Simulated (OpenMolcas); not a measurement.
Run report: CH3F3Si, single-point calculation (part 2 of 2)

Continued. System: CH3F3Si, SMILES C[Si](F)(F)F. Method: CASSCF/ANO-RCC-VDZ, DKH2 (OpenMolcas 26.06). The geometry comes from this level: PBE0-D4/def2-TZVP.

Geometry of the input (Å):
```
C  -0.8053  -0.1827  0.5240
Si 0.7028  0.1415  -0.4564
F  1.9734  -0.5472  0.1792
F  0.5694  -0.4030  -1.9324
F  1.0140  1.6860  -0.5578
H  -1.0022  -1.2552  0.5795
H  -0.6903  0.1999  1.5401
H  -1.6698  0.3037  0.0679
```

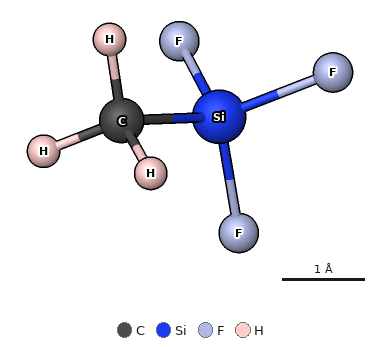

The structure (ball-and-stick view, seen at a tilt).

What the program printed, continued
```
          iter iter root      energy       change     param      element    value   shift minimum  type update hh:mm:ss
 Nr of preliminary CI iterations:   3
 ###############################################################################
 ###    WARNING: Large orbital rotation.                                     ###
 ###############################################################################
      Molecular orbital  26 of symmetry 1 MO space 2  weight is    0.312929
 ###############################################################################
 ###    WARNING: Large orbital rotation.                                     ###
 ###############################################################################
      Molecular orbital  29 of symmetry 1 MO space 2  weight is    0.380865
        1   1   15    1  -627.90296633    0.00E+00  -6.25E-01*  27  45 1 -3.38E-03*  0.00   0.00    SX    NO    0:00:00
        2   4   16    1  -627.94878180   -4.58E-02*  2.40E-01*  25  43 1 -1.06E-02*  0.00   0.00    SX    NO    0:00:00
        3   4   12    1  -627.95999968   -1.12E-02* -1.33E-01*  14  26 1  4.16E-03*  0.00   0.00    SX    NO    0:00:00
        4   4   13    1  -627.97116081   -1.12E-02* -1.72E-01*  21  53 1  4.70E-03*  0.00   0.00    SX    NO    0:00:00
        5   4    9    1  -627.98528830   -1.41E-02*  1.68E-01*  22  50 1 -6.07E-03*  0.00   2.04    QN   YES    0:00:00
        6   4   14    1  -627.98973101   -4.44E-03* -9.42E-02   16  30 1  1.43E-02*  0.00   0.81    QN   YES    0:00:00
        7   4   17    1  -627.98604563    3.69E-03* -7.06E-02   14  29 1  1.31E-02*  0.00  -0.50    LS   YES    0:00:00
        8   4   12    1  -627.98896179   -2.92E-03*  1.08E-01*  16  30 1  1.38E-02*  0.00   2.50    QN   YES    0:00:00
        9   4   14    1  -627.99345791   -4.50E-03*  1.29E-01*  16  30 1  1.20E-02*  0.00   2.07    QN   YES    0:00:00
       10   4   10    1  -627.99668537   -3.23E-03*  1.18E-01*  16  30 1  8.39E-03*  0.00   1.84    QN   YES    0:00:00
       11   4   10    1  -627.99857637   -1.89E-03*  8.27E-02   22  48 1 -5.95E-03*  0.00   1.63    QN   YES    0:00:00
       12   4   10    1  -627.99954761   -9.71E-04*  5.31E-02   22  50 1  2.79E-03*  0.00   1.64    QN   YES    0:00:00
       13   4   10    1  -628.00005150   -5.04E-04*  3.33E-02   14  29 1 -2.54E-03*  0.00   1.72    LS   YES    0:00:00
       14   3   10    1  -628.00016483   -1.13E-04* -1.37E-02   16  30 1 -3.55E-03*  0.00   1.22    QN   YES    0:00:00
       15   4    9    1  -628.00031469   -1.50E-04* -1.54E-02   16  30 1 -2.06E-03*  0.00   2.23    LS   YES    0:00:00
       16   3    9    1  -628.00038213   -6.74E-05* -1.06E-02   11  54 1  1.56E-03*  0.00   1.12    QN   YES    0:00:00
       17   3    9    1  -628.00042776   -4.56E-05* -2.01E-02   15  48 1 -6.28E-04*  0.00   1.56    QN   YES    0:00:00
       18   4    9    1  -628.00048718   -5.94E-05* -4.24E-02   16  30 1  1.12E-03*  0.00   2.49    QN   YES    0:00:00
       19   4    9    1  -628.00057536   -8.82E-05* -2.95E-02   22  48 1 -1.42E-03*  0.00   1.80    LS   YES    0:00:00
       20   3    9    1  -628.00059698   -2.16E-05*  1.12E-02   22  48 1 -1.90E-03*  0.00   1.15    QN   YES    0:00:00
       21   3    9    1  -628.00062809   -3.11E-05*  1.26E-02   22  48 1 -1.12E-03*  0.00   2.19    LS   YES    0:00:00
       22   3    8    1  -628.00064198   -1.39E-05*  2.35E-03   15  48 1  3.08E-04*  0.00   1.12    QN   YES    0:00:00
       23   3    8    1  -628.00064503   -3.05E-06*  2.50E-03   16  48 1  1.96E-04*  0.00   1.34    QN   YES    0:00:00
       24   4    8    1  -628.00064663   -1.60E-06* -1.81E-03   22  48 1  1.55E-04*  0.00   1.33    QN   YES    0:00:00
       25   4    7    1  -628.00064744   -8.02E-07*  1.15E-03   22  50 1 -1.06E-04*  0.00   1.49    QN   YES    0:00:00
       26   3    7    1  -628.00064776   -3.21E-07*  5.00E-04   22  38 1  4.96E-05   0.00   1.36    QN   YES    0:00:00
       27   3    7    1  -628.00064787   -1.09E-07*  6.04E-04   22  48 1 -1.98E-05   0.00   1.74    QN   YES    0:00:00
       28   3    7    1  -628.00064795   -8.48E-08* -9.21E-04   22  40 1 -3.39E-05   0.00   1.74    QN   YES    0:00:00
       29   3    7    1  -628.00064803   -7.77E-08* -1.48E-03   22  38 1 -3.00E-05   0.00   1.96    QN   YES    0:00:00
       30   3    7    1  -628.00064813   -1.00E-07* -2.56E-03   13  30 1  2.46E-05   0.00   2.09    QN   YES    0:00:00
       31   3    7    1  -628.00064828   -1.49E-07* -4.67E-03   14  29 1 -2.36E-05   0.00   2.24    QN   YES    0:00:00
       32   3    7    1  -628.00064853   -2.56E-07* -8.51E-03   22  40 1  5.47E-05   0.00   2.27    QN   YES    0:00:00
       33   4    7    1  -628.00064898   -4.42E-07* -1.37E-02   22  40 1  8.30E-05   0.00   2.20    QN   YES    0:00:00
       34   4    8    1  -628.00064966   -6.83E-07*  1.82E-02   18  48 1  8.91E-05   0.00   2.10    QN   YES    0:00:00
       35   4    8    1  -628.00065054   -8.81E-07*  1.97E-02   18  48 1  8.11E-05   0.00   2.00    QN   YES    0:00:00
       36   4    7    1  -628.00065150   -9.59E-07*  1.88E-02   12  30 1 -5.28E-05   0.00   1.93    QN   YES    0:00:00
       37   4    7    1  -628.00065247   -9.71E-07*  1.79E-02   22  50 1  5.80E-05   0.00   1.94    QN   YES    0:00:00
       38   4    8    1  -628.00065347   -1.00E-06* -1.77E-02   22  50 1  8.91E-05   0.00   1.93    QN   YES    0:00:00
       39   4    8    1  -628.00065448   -1.01E-06* -1.64E-02   18  48 1 -8.92E-05   0.00   1.88    QN   YES    0:00:00
       40   4    8    1  -628.00065536   -8.77E-07* -1.30E-02   18  48 1 -6.30E-05   0.00   1.79    QN   YES    0:00:00
       41   4    7    1  -628.00065598   -6.28E-07* -8.78E-03   13  23 1 -3.56E-05   0.00   1.70    QN   YES    0:00:00
       42   4    7    1  -628.00065637   -3.91E-07*  5.21E-03   22  40 1  3.07E-05   0.00   1.66    QN   YES    0:00:00
       43   4    7    1  -628.00065661   -2.33E-07*  2.22E-03   18  48 1  3.69E-05   0.00   1.60    QN   YES    0:00:00
       44   3    6    1  -628.00065673   -1.20E-07* -4.38E-04   18  48 1  2.28E-05   0.00   1.48    QN   YES    0:00:00
       45   3    6    1  -628.00065677   -3.98E-08*  3.14E-04   25  45 1 -6.28E-06   0.00   1.34    QN   YES    0:00:00
       46   2    5    1  -628.00065677   -7.40E-09   9.47E-05   19  32 1 -3.10E-06   0.00   1.24    QN   YES    0:00:00
      Convergence after 46 iterations
       47   1    5    1  -628.00065677   -8.23E-10   9.47E-05   18  48 1 -1.94E-06   0.00   1.24    QN   YES    0:00:00

      ************************************************************************************************************************
                                                      Wave function printout:
                       occupation of active orbitals, and spin coupling of open shells (u,d: Spin up or down)
      ************************************************************************************************************************

      Note: transformation to natural orbitals
      has been made, which may change the order of the CSFs.

      printout of CI-coefficients larger than  0.05 for root  1
      energy=    -628.000657
      conf/sym  1111111111     Coeff  Weight
             1  2222200000   0.97587 0.95232
            64  22u2d0u0d0  -0.06098 0.00372
           164  2202202000  -0.06577 0.00433
           221  2022200002  -0.06126 0.00375
           348  uu222d000d   0.05031 0.00253

      Natural orbitals and occupation numbers for root  1
      sym 1:   1.977937   1.982699   1.978933   1.979721   1.983224   0.021534   0.019799   0.019728   0.019195   0.017228

      ************************************************************************************************************************
      *                                                    Final results                                                     *
      ************************************************************************************************************************

++    Final optimization conditions:
      ------------------------------

      Average CI energy                            -628.00065677
      RASSCF energy for state  1                   -628.00065677
      Super-CI energy                                -0.00000000
      RASSCF energy change                            0.00000000
      Max change in MO coefficients               1.424E-04
      Max non-diagonal density matrix element     9.467E-05
      Maximum BLB matrix element                 -1.941E-06
      (orbital pair  18,  48 in symmetry   1)
      Norm of electronic gradient            8.528E-06
--

      Final state energy(ies):
      ------------------------

::    RASSCF root number  1 Total energy:   -628.00065677
      Von Neumann Entropy (Root   1) =  0.39542

      Mulliken population analysis for root number:  1
      -----------------------------------------------

++    Molecular charges:
      ------------------

      Mulliken charges per centre
      ---------------------------

                C1      SI2     F3      F4      F5      H6      H7      H8
      Total    6.7491 11.8180  9.6129  9.5790  9.6129  0.8763  0.8755  0.8763

      N-E     -0.7491  2.1820 -0.6129 -0.5790 -0.6129  0.1237  0.1245  0.1237

      Total electronic charge=   50.000000

      Total            charge=   -0.000000
--

      Expectation values of various properties for root number:  1
      -----------------------------------------------------------

++    Molecular properties:
      ---------------------

      Charge (e):
                      =   -0.0000
      Dipole Moment (debye):
      Origin of the operator (angstrom)=    0.7419    0.1499   -0.4818
                   X= -3.1241E+00               Y= -7.2948E-01               Z=  1.8556E+00           Total=  3.7061E+00
      Quadrupole Moment (debye*angstrom):
      Origin of the operator (angstrom)=    0.7419    0.1499   -0.4818
                  XX= -3.5938E+01              XY=  1.0281E+00              XZ= -2.9410E+00              YY= -4.0308E+01
                  YZ= -4.8462E-01              ZZ= -3.8228E+01
      In traceless form (debye*angstrom)
                  XX=  3.3303E+00              XY=  1.5422E+00              XZ= -4.4115E+00              YY= -3.2252E+00
                  YZ= -7.2693E-01              ZZ= -1.0517E-01
--

      LoProp population analysis for root number:  1
      -----------------------------------------------

++    LoProp analysis:
      ----------------

++    Static properties:
      ------------------

      LoProp Charges per center

                   C1       SI2      F3       F4       F5       H6       H7       H8
      Nuclear      6.0000  14.0000   9.0000   9.0000   9.0000   1.0000   1.0000   1.0000
      Electronic  -6.5854 -12.2654  -9.5352  -9.5008  -9.5352  -0.8595  -0.8591  -0.8595

      Total       -0.5854   1.7346  -0.5352  -0.5008  -0.5352   0.1405   0.1409   0.1405
--

      Natural Bond Order analysis for root number:  1

++    Natural Bond Order analysis
      ---------------------------
      Based on LoProp computed density
      -------------------------------------------------------------------------------------
      Atom A       Atom B       Bond Order
        C1           SI2            0.777
      -------------------------------------------------------------------------------------
      NBO located      1.554 electrons involved in    1 bonds.
      NBO located      0.998 non-bonded electrons on atom C1
      NBO located      0.944 non-bonded electrons on atom SI2
      NBO located      1.000 non-bonded electrons on atom SI2
      NBO located      0.997 non-bonded electrons on atom SI2
      NBO located      0.996 non-bonded electrons on atom SI2
      NBO located      0.997 non-bonded electrons on atom SI2
      NBO located      1.000 non-bonded electrons on atom F3
      NBO located      1.004 non-bonded electrons on atom F3
      NBO located      1.000 non-bonded electrons on atom F4
      NBO located      1.005 non-bonded electrons on atom F4
      NBO located      0.988 non-bonded electrons on atom F4
      NBO located      1.000 non-bonded electrons on atom F5
      NBO located      0.999 non-bonded electrons on atom F5
      NBO located      0.993 non-bonded electrons on atom F5
      The remaining   11.128 electrons are to be considered as diffuse
--

--

      Average orbitals are written to the RASORB file
      Natural orbitals for root   1 are written to the RASORB.1 file
      Spin density orbitals for root   1 are written to the SPDORB.1 file

--- Stop Module: rasscf /rc=_RC_ALL_IS_WELL_ ---
--- Module rasscf spent 8 seconds ---

.##################.
.# Happy landing! #.
.##################.

    Timing: Wall=9.67 User=8.80 System=0.64
```

Results in brief

| quantity | value |
| --- | --- |
| outcome | converged |
| total energy | −628.000657 hartree |
| CASSCF energy | −628.000657 hartree |
| basis functions | 55 |
| wall time | 9.9 s |
| peak memory | 0.082 GiB |

Notes

Also noted for this run: an active orbital turned away from the chosen space.

Hardware used: one thread of Intel Xeon 6975P-C (Granite Rapids). The host was shared with other jobs.
